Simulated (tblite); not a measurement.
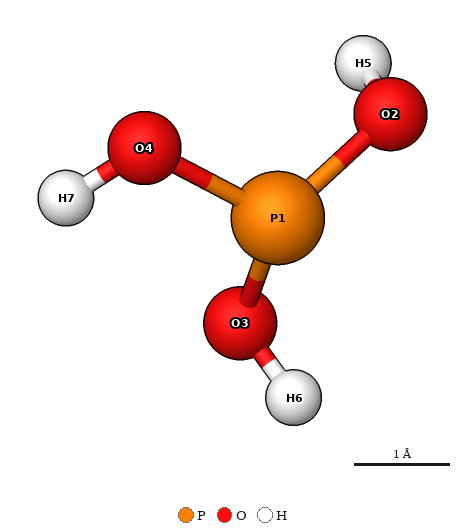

The structure as given in the input (ball-and-stick view, seen at a tilt; atoms are numbered from 1 in the order of the input).

## Geometry relaxation, with input and output: PH3O3 (charge −1)

The run: geometry relaxation of PH3O3, charge −1, multiplicity 2. Method and program: GFN2-xTB geometry optimisation, gas phase (tblite 0.8.0).

## Input
```
{"job": {"kind": "relax", "xc": "GFN2-xTB", "basis": "xTB"}, "charge": -1, "multiplicity": 2}
P      0.146003    -0.073896    -0.514504
O      1.722404    -0.328202     0.110521
O     -0.525598     1.337444     0.273977
O     -0.904111    -1.419098    -0.389009
H      1.756076    -0.473190     1.099391
H     -0.342131     2.082254    -0.326262
H     -1.851211    -1.159646    -0.229370
```

The first line tells a small driver script what to run in tblite; the rest is the geometry in Å.

Run as:
```bash
OMP_NUM_THREADS=1 python <driver script> task.json out
```

## The program's output
```
step      E/eV     max force
  0    -445.50439    5.540
  1    -446.19725    3.091
  2    -446.66013    1.088
  3    -446.73903    0.555
  4    -446.75920    0.413
  5    -446.77355    0.433
  6    -446.78847    0.409
  7    -446.80369    0.524
  8    -446.81954    0.676
  9    -446.83680    0.575
 10    -446.84895    0.225
 11    -446.85403    0.202
 12    -446.85902    0.204
 13    -446.86432    0.249
 14    -446.87265    0.257
 15    -446.88103    0.242
 16    -446.88713    0.185
 17    -446.89043    0.172
 18    -446.89212    0.128
 19    -446.89419    0.102
 20    -446.89563    0.082
 21    -446.89635    0.083
 22    -446.89708    0.097
 23    -446.89880    0.116
 24    -446.90288    0.174
 25    -446.90892    0.504
 26    -446.91830    0.475
 27    -446.95529    1.001
 28    -446.96072    1.540
 29    -446.99470    1.475
 30    -447.06656    1.183
 31    -447.17232    1.543
 32    -447.18657    2.004
 33    -447.17906    2.581
 34    -447.27707    0.830
 35    -447.31743    0.682
 36    -447.36897    0.935
 37    -447.47154    1.127
 38    -447.55964    1.679
 39    -447.62278    0.793
 40    -447.66573    0.692
 41    -447.69567    0.658
 42    -447.73160    0.961
 43    -447.78241    0.638
 44    -447.82513    0.339
 45    -447.82511    0.890
 46    -447.82600    0.939
 47    -447.84580    0.438
 48    -447.85698    0.328
 49    -447.88046    1.307
 50    -447.90471    0.520
 51    -447.92228    0.363
 52    -447.93267    0.434
 53    -447.93567    0.213
 54    -447.93988    0.165
 55    -447.95067    0.346
 56    -447.95900    0.242
 57    -447.96231    0.162
 58    -447.96279    0.426
 59    -447.96470    0.085
 60    -447.96522    0.065
 61    -447.96581    0.059
 62    -447.96608    0.053
 63    -447.96655    0.050
 64    -447.96711    0.060
 65    -447.96801    0.082
 66    -447.96890    0.125
 67    -447.96967    0.102
 68    -447.97015    0.060
 69    -447.97034    0.036
 70    -447.97048    0.032
 71    -447.97057    0.044
 72    -447.97063    0.045
 73    -447.97070    0.041
 74    -447.97090    0.050
 75    -447.97110    0.061
 76    -447.97140    0.054
 77    -447.97156    0.056
 78    -447.97163    0.017
 79    -447.97167    0.017
 80    -447.97168    0.013
 81    -447.97169    0.015
 82    -447.97170    0.016
 83    -447.97171    0.010
 84    -447.97172    0.004
```

## Trajectory as extended XYZ (Å, eV, eV/Å), 29 frames, from step=0 to step=84
```
7
Properties=species:S:1:pos:R:3:forces:R:3 step=0 energy=-445.50439
P     0.1460   -0.0739   -0.5145    0.5510   0.7080   2.9460
O     1.7224   -0.3282    0.1105    3.6380  -0.3030   0.8390
O    -0.5256    1.3374    0.2740   -0.3740   2.3970  -1.0060
O    -0.9041   -1.4191   -0.3890   -4.2960  -3.2710  -1.2390
H     1.7561   -0.4732    1.0994   -0.3570   0.2490  -1.5900
H    -0.3421    2.0823   -0.3263   -0.3890   0.6550   0.3320
H    -1.8512   -1.1596   -0.2294    1.2270  -0.4350  -0.2820
7
Properties=species:S:1:pos:R:3:forces:R:3 step=3 energy=-446.73903
P     0.1717   -0.0682   -0.3853   -0.0520  -0.5180  -0.1930
O     1.8860   -0.3249    0.1214   -0.0550   0.2960   0.2860
O    -0.5506    1.4314    0.2629    0.1140   0.4200   0.1120
O    -1.0443   -1.5948   -0.4670   -0.2870  -0.2060  -0.1730
H     1.7490   -0.4690    1.0611    0.3760  -0.0620  -0.0180
H    -0.3519    2.1483   -0.3401   -0.0480   0.1340  -0.0110
H    -1.8585   -1.1571   -0.2283   -0.0470  -0.0650  -0.0030
7
Properties=species:S:1:pos:R:3:forces:R:3 step=6 energy=-446.78847
P     0.1674   -0.1083   -0.3850   -0.0710   0.2280   0.0470
O     1.8917   -0.2914    0.1369   -0.3810   0.1480   0.0230
O    -0.5373    1.4680    0.2732    0.2610  -0.2400  -0.1000
O    -1.0850   -1.6359   -0.4945    0.0150  -0.0210  -0.0670
H     1.7888   -0.4767    1.0700    0.2710  -0.0210   0.0990
H    -0.3550    2.1737   -0.3478    0.0310  -0.0310  -0.0080
H    -1.8692   -1.1638   -0.2281   -0.1260  -0.0640   0.0060
7
Properties=species:S:1:pos:R:3:forces:R:3 step=9 energy=-446.83680
P     0.1489   -0.1145   -0.3930    0.0700   0.5030   0.2690
O     1.8165   -0.2295    0.1656    0.0920  -0.0320   0.1260
O    -0.4742    1.4628    0.2684    0.1330  -0.1310  -0.1080
O    -1.1212   -1.6629   -0.5260   -0.2040  -0.1490  -0.0420
H     1.8790   -0.4872    1.0928   -0.1080   0.1090  -0.2290
H    -0.3521    2.1847   -0.3539    0.0730  -0.1540   0.0190
H    -1.8955   -1.1877   -0.2291   -0.0560  -0.1460  -0.0360
7
Properties=species:S:1:pos:R:3:forces:R:3 step=12 energy=-446.85902
P     0.1517   -0.0808   -0.3749    0.0610  -0.0850  -0.1760
O     1.8099   -0.2065    0.1753    0.0540   0.1480  -0.0230
O    -0.4455    1.4565    0.2658    0.0570   0.0580   0.1820
O    -1.1519   -1.6905   -0.5412    0.0190   0.0330   0.0500
H     1.8949   -0.4832    1.0896   -0.1160   0.0310   0.0170
H    -0.3429    2.1787   -0.3576    0.0870  -0.0810  -0.0320
H    -1.9149   -1.2084   -0.2323   -0.1620  -0.1040  -0.0180
7
Properties=species:S:1:pos:R:3:forces:R:3 step=15 energy=-446.88103
P     0.1724   -0.0521   -0.3862   -0.0230  -0.2110  -0.0550
O     1.8253   -0.1467    0.1804   -0.1200   0.1060   0.0250
O    -0.3979    1.4641    0.3012    0.1230  -0.0940  -0.0340
O    -1.1915   -1.7170   -0.5462    0.1800   0.1540   0.0490
H     1.8757   -0.4678    1.0840   -0.0800   0.0560  -0.0600
H    -0.3099    2.1471   -0.3661    0.0350   0.0040   0.0740
H    -1.9728   -1.2618   -0.2424   -0.1150  -0.0170   0.0010
7
Properties=species:S:1:pos:R:3:forces:R:3 step=18 energy=-446.89212
P     0.1780   -0.0553   -0.4031   -0.0380  -0.0610   0.0890
O     1.8185   -0.1207    0.1791    0.0820   0.0370  -0.0190
O    -0.3726    1.4494    0.3115    0.0260  -0.0830  -0.0940
O    -1.1826   -1.6955   -0.5325   -0.0510  -0.0220  -0.0110
H     1.8500   -0.4552    1.0775   -0.0510   0.0510  -0.0180
H    -0.2926    2.1280   -0.3599    0.0250   0.0780   0.0660
H    -1.9973   -1.2849   -0.2480    0.0070   0.0000  -0.0120
7
Properties=species:S:1:pos:R:3:forces:R:3 step=21 energy=-446.89635
P     0.1767   -0.0701   -0.3971    0.0350   0.0110  -0.0670
O     1.8311   -0.1063    0.1756    0.0080  -0.0100   0.0020
O    -0.3631    1.4360    0.3037   -0.0750  -0.0360  -0.0100
O    -1.1872   -1.6939   -0.5301   -0.0440  -0.0250   0.0050
H     1.8335   -0.4431    1.0726    0.0480   0.0510   0.0290
H    -0.2828    2.1345   -0.3486    0.0520  -0.0090   0.0390
H    -2.0068   -1.2915   -0.2513   -0.0240   0.0180   0.0020
7
Properties=species:S:1:pos:R:3:forces:R:3 step=24 energy=-446.90288
P     0.1907   -0.0836   -0.4103    0.0450  -0.0430  -0.1140
O     1.8565   -0.0783    0.1748   -0.1680   0.0210  -0.0410
O    -0.3707    1.4037    0.2893   -0.0890  -0.0640  -0.0030
O    -1.2234   -1.7119   -0.5305    0.0920   0.1380   0.0230
H     1.8311   -0.4017    1.0747    0.1040   0.0350   0.0810
H    -0.2426    2.1389   -0.3167    0.0630  -0.1370   0.0380
H    -2.0401   -1.3015   -0.2566   -0.0480   0.0490   0.0150
7
Properties=species:S:1:pos:R:3:forces:R:3 step=27 energy=-446.95529
P     0.2500   -0.1465   -0.5297   -0.1350  -0.2400   0.2170
O     1.8869    0.0031    0.1625   -0.0240   0.2100   0.1290
O    -0.4449    1.2399    0.2078    0.2420   0.4670  -0.2720
O    -1.2977   -1.6801   -0.4902   -0.0500   0.3700  -0.0560
H     1.8323   -0.2142    1.0982    0.0230   0.0580  -0.2090
H    -0.0687    2.0744   -0.1498   -0.2450  -0.9450   0.2190
H    -2.1565   -1.3110   -0.2740    0.1900   0.0820  -0.0270
7
Properties=species:S:1:pos:R:3:forces:R:3 step=30 energy=-447.06656
P     0.2706   -0.2247   -0.6323   -0.4840  -0.4090   0.3120
O     1.8701    0.0416    0.1406    0.4350   0.5530   0.5390
O    -0.5011    1.1216    0.1379    0.4890   0.3420  -0.1330
O    -1.2611   -1.5256   -0.4169   -0.3210   0.3980  -0.1200
H     1.7825   -0.0878    1.0979   -0.0080   0.0340  -0.5660
H     0.0311    1.9359   -0.0154   -0.4400  -1.0970   0.0440
H    -2.1908   -1.2953   -0.2870    0.3290   0.1790  -0.0770
7
Properties=species:S:1:pos:R:3:forces:R:3 step=33 energy=-447.17906
P     0.2114   -0.3685   -0.6231    0.4160   0.4330   0.1660
O     1.9120    0.1763    0.1509    0.3170   0.3100  -1.3740
O    -0.4368    1.0372    0.1229   -1.9080  -1.7150   0.2770
O    -1.2365   -1.3555   -0.3684    0.5770  -0.3960   0.0220
H     1.6673   -0.0280    1.0268    0.0210  -0.1750   1.3370
H     0.0647    1.8080    0.0319    1.2980   0.9630  -0.3520
H    -2.1807   -1.3038   -0.3163   -0.7210   0.5800  -0.0760
7
Properties=species:S:1:pos:R:3:forces:R:3 step=36 energy=-447.36897
P     0.2050   -0.3962   -0.6513    0.1560   0.2440   0.2950
O     1.8961    0.1904    0.1339    0.0230   0.2790  -0.1720
O    -0.5320    0.9747    0.0637    0.3210   0.5630   0.0960
O    -1.2324   -1.3331   -0.3610   -0.0730  -0.8230  -0.0220
H     1.7357    0.0359    1.0636    0.1450   0.0070   0.0660
H     0.1110    1.7093    0.0985   -0.3760  -0.8480  -0.1180
H    -2.1820   -1.2153   -0.3227   -0.1950   0.5770  -0.1450
7
Properties=species:S:1:pos:R:3:forces:R:3 step=39 energy=-447.62278
P     0.1371   -0.4630   -0.5492    0.4950  -0.1320   0.2750
O     1.9051    0.3870    0.1621   -0.4310  -0.2090   0.5330
O    -0.6112    0.9223    0.0264   -0.4800  -0.2840  -0.0740
O    -1.3353   -1.4427   -0.4505   -0.6000   0.2280   0.0070
H     1.9570    0.0982    1.0908    0.0490   0.1910  -0.7680
H     0.1521    1.4867    0.1070    0.3480   0.2300   0.1090
H    -2.2034   -1.0228   -0.3619    0.6190  -0.0240  -0.0820
7
Properties=species:S:1:pos:R:3:forces:R:3 step=42 energy=-447.73160
P     0.1147   -0.5397   -0.4351    0.7980  -0.5200   0.1290
O     1.8087    0.4629    0.2175   -0.0210  -0.1830   0.6610
O    -0.6571    0.8650   -0.0425   -0.3710   0.2000  -0.0200
O    -1.4103   -1.4617   -0.5205    0.3660  -0.0970  -0.0920
H     2.1446    0.1173    1.0637   -0.2650   0.1740  -0.8310
H     0.1317    1.3951    0.1192    0.0710   0.0860   0.0760
H    -2.1309   -0.8733   -0.3776   -0.5770   0.3400   0.0770
7
Properties=species:S:1:pos:R:3:forces:R:3 step=45 energy=-447.82511
P     0.1637   -0.6521   -0.2644   -0.2300   0.1130   0.0980
O     1.6714    0.5126    0.2926    0.5700  -0.2320   0.6430
O    -0.6560    0.7948   -0.1261   -0.0400  -0.0640  -0.0760
O    -1.4457   -1.4417   -0.5768    0.0520   0.3940   0.1390
H     2.2548    0.1227    0.9575   -0.2620   0.1240  -0.5840
H     0.0802    1.3618    0.1349   -0.0740   0.0650  -0.0610
H    -2.0670   -0.7325   -0.3930   -0.0170  -0.4000  -0.1590
7
Properties=species:S:1:pos:R:3:forces:R:3 step=48 energy=-447.85698
P     0.1612   -0.6499   -0.2249    0.0000   0.0840   0.0870
O     1.6735    0.5155    0.3102    0.1890  -0.0350   0.2660
O    -0.6507    0.7963   -0.1374   -0.2340   0.0420  -0.0860
O    -1.4319   -1.4312   -0.5775    0.1080   0.0660   0.0640
H     2.2592    0.0938    0.9339    0.1010  -0.0720  -0.1880
H     0.0621    1.3879    0.1214    0.0380   0.0580  -0.0400
H    -2.0720   -0.7467   -0.4009   -0.2020  -0.1440  -0.1030
7
Properties=species:S:1:pos:R:3:forces:R:3 step=51 energy=-447.92228
P     0.1609   -0.6010   -0.1277   -0.1600  -0.0530  -0.0110
O     1.7025    0.5230    0.3771    0.0150  -0.1160   0.2670
O    -0.6678    0.8357   -0.1631    0.2570   0.2510   0.0490
O    -1.4025   -1.4251   -0.5793    0.1920  -0.0150   0.0900
H     2.3162   -0.0084    0.8838   -0.0590   0.1070  -0.2550
H     0.0232    1.4710    0.0677   -0.1530  -0.1710  -0.0700
H    -2.1311   -0.8296   -0.4339   -0.0920  -0.0030  -0.0700
7
Properties=species:S:1:pos:R:3:forces:R:3 step=54 energy=-447.93988
P     0.1591   -0.5908   -0.0659   -0.1580   0.0270  -0.0400
O     1.6945    0.5247    0.4214   -0.0590  -0.0120   0.1320
O    -0.6596    0.8475   -0.1765   -0.0080   0.0730  -0.0200
O    -1.3780   -1.4091   -0.5710    0.0070  -0.1420   0.0600
H     2.3323   -0.0492    0.8345    0.0810   0.0420  -0.1000
H     0.0037    1.5043    0.0396    0.1140  -0.0040   0.0270
H    -2.1506   -0.8616   -0.4573    0.0230   0.0160  -0.0600
7
Properties=species:S:1:pos:R:3:forces:R:3 step=57 energy=-447.96231
P     0.1158   -0.5905    0.0160    0.0520  -0.0640  -0.0440
O     1.6532    0.5335    0.5249    0.0720  -0.0850   0.0070
O    -0.6551    0.8571   -0.2044   -0.0010   0.0980   0.0270
O    -1.3870   -1.4282   -0.5493    0.0460  -0.0710   0.0780
H     2.3973   -0.0268    0.7368   -0.1300   0.0920  -0.0260
H     0.0332    1.4877    0.0207    0.0120  -0.0180   0.0160
H    -2.1560   -0.8673   -0.5199   -0.0500   0.0470  -0.0590
7
Properties=species:S:1:pos:R:3:forces:R:3 step=60 energy=-447.96522
P     0.1187   -0.5951   -0.0028    0.0270  -0.0100  -0.0270
O     1.6426    0.5342    0.5256   -0.0020   0.0220  -0.0160
O    -0.6526    0.8591   -0.1985   -0.0150  -0.0020   0.0100
O    -1.3925   -1.4335   -0.5397   -0.0210  -0.0090   0.0610
H     2.3951   -0.0087    0.7370    0.0090  -0.0220   0.0090
H     0.0483    1.4749    0.0284   -0.0060   0.0170   0.0170
H    -2.1582   -0.8652   -0.5254    0.0070   0.0050  -0.0530
7
Properties=species:S:1:pos:R:3:forces:R:3 step=63 energy=-447.96655
P     0.1264   -0.5925   -0.0295   -0.0120   0.0400   0.0010
O     1.6438    0.5361    0.5190    0.0270  -0.0070   0.0000
O    -0.6539    0.8639   -0.1897    0.0330  -0.0360   0.0030
O    -1.3956   -1.4361   -0.5243   -0.0210  -0.0130   0.0350
H     2.3923   -0.0069    0.7465   -0.0090  -0.0040  -0.0130
H     0.0537    1.4741    0.0355   -0.0480   0.0010   0.0080
H    -2.1653   -0.8730   -0.5328    0.0300   0.0190  -0.0350
7
Properties=species:S:1:pos:R:3:forces:R:3 step=66 energy=-447.96890
P     0.1297   -0.5925   -0.0409    0.0490   0.0050   0.0400
O     1.6515    0.5347    0.5125    0.0040  -0.0170   0.0020
O    -0.6610    0.8596   -0.1857    0.0060  -0.0370  -0.0010
O    -1.4023   -1.4454   -0.4893   -0.0840   0.0920   0.0020
H     2.3952   -0.0143    0.7447   -0.0400   0.0180  -0.0310
H     0.0369    1.4771    0.0460   -0.0010  -0.0010   0.0070
H    -2.1486   -0.8535   -0.5626    0.0670  -0.0610  -0.0190
7
Properties=species:S:1:pos:R:3:forces:R:3 step=69 energy=-447.97034
P     0.1313   -0.5967   -0.0179   -0.0100  -0.0070   0.0100
O     1.6469    0.5359    0.5221    0.0150  -0.0170  -0.0130
O    -0.6590    0.8512   -0.1916   -0.0170   0.0030   0.0160
O    -1.4051   -1.4437   -0.4721   -0.0150   0.0210   0.0040
H     2.3969   -0.0166    0.7211   -0.0140   0.0180  -0.0010
H     0.0273    1.4776    0.0488    0.0230   0.0080   0.0000
H    -2.1367   -0.8421   -0.5857    0.0180  -0.0260  -0.0170
7
Properties=species:S:1:pos:R:3:forces:R:3 step=72 energy=-447.97063
P     0.1294   -0.5946   -0.0148   -0.0070   0.0020   0.0190
O     1.6467    0.5366    0.5270   -0.0280   0.0110  -0.0340
O    -0.6598    0.8545   -0.1879   -0.0040  -0.0080   0.0160
O    -1.4080   -1.4448   -0.4556   -0.0030   0.0040  -0.0070
H     2.3991   -0.0162    0.7108    0.0270  -0.0110   0.0160
H     0.0303    1.4779    0.0502    0.0100   0.0070  -0.0010
H    -2.1363   -0.8477   -0.6049    0.0050  -0.0040  -0.0090
7
Properties=species:S:1:pos:R:3:forces:R:3 step=75 energy=-447.97110
P     0.1250   -0.5946   -0.0049    0.0210  -0.0020   0.0260
O     1.6512    0.5370    0.5152    0.0070  -0.0250  -0.0130
O    -0.6638    0.8547   -0.1779   -0.0050  -0.0080   0.0050
O    -1.4114   -1.4458   -0.4448    0.0360  -0.0200  -0.0020
H     2.4001   -0.0191    0.7090   -0.0190   0.0260  -0.0020
H     0.0285    1.4787    0.0520    0.0110   0.0010   0.0010
H    -2.1283   -0.8453   -0.6238   -0.0520   0.0270  -0.0150
7
Properties=species:S:1:pos:R:3:forces:R:3 step=78 energy=-447.97163
P     0.1174   -0.5963    0.0251    0.0000  -0.0030   0.0010
O     1.6530    0.5378    0.5011    0.0050  -0.0090  -0.0010
O    -0.6653    0.8539   -0.1654    0.0090   0.0040  -0.0020
O    -1.4130   -1.4451   -0.4417    0.0060  -0.0010   0.0000
H     2.4011   -0.0163    0.7007    0.0070   0.0100   0.0040
H     0.0332    1.4768    0.0507   -0.0110  -0.0040   0.0000
H    -2.1249   -0.8451   -0.6459   -0.0160   0.0040  -0.0020
7
Properties=species:S:1:pos:R:3:forces:R:3 step=81 energy=-447.97169
P     0.1183   -0.5967    0.0210    0.0000  -0.0010   0.0010
O     1.6529    0.5372    0.5016    0.0020  -0.0050  -0.0010
O    -0.6643    0.8537   -0.1678    0.0070   0.0030  -0.0010
O    -1.4116   -1.4448   -0.4485   -0.0110   0.0110  -0.0020
H     2.4016   -0.0145    0.7054    0.0050   0.0050   0.0020
H     0.0337    1.4764    0.0502   -0.0080  -0.0030   0.0000
H    -2.1292   -0.8457   -0.6372    0.0060  -0.0090   0.0000
7
Properties=species:S:1:pos:R:3:forces:R:3 step=84 energy=-447.97172
P     0.1178   -0.5975    0.0216    0.0010   0.0010   0.0010
O     1.6533    0.5362    0.5005    0.0020  -0.0020   0.0000
O    -0.6641    0.8532   -0.1675    0.0010   0.0010  -0.0010
O    -1.4131   -1.4444   -0.4472   -0.0020   0.0020   0.0000
H     2.4041   -0.0123    0.7058   -0.0030   0.0020  -0.0010
H     0.0331    1.4762    0.0514    0.0000  -0.0010   0.0010
H    -2.1297   -0.8457   -0.6399    0.0020  -0.0020   0.0000
```

## Results in brief

```csv
quantity,value
outcome,converged
total energy,−447.9717 eV
hardware,"1 CPU thread, shared host"
peak memory,0.18 GiB
```

The GFN2-xTB geometry optimisation behind this (7 atoms in its input) took 0.28 s of wall time on one thread of Arm Neoverse V1. The machine was shared with other jobs.
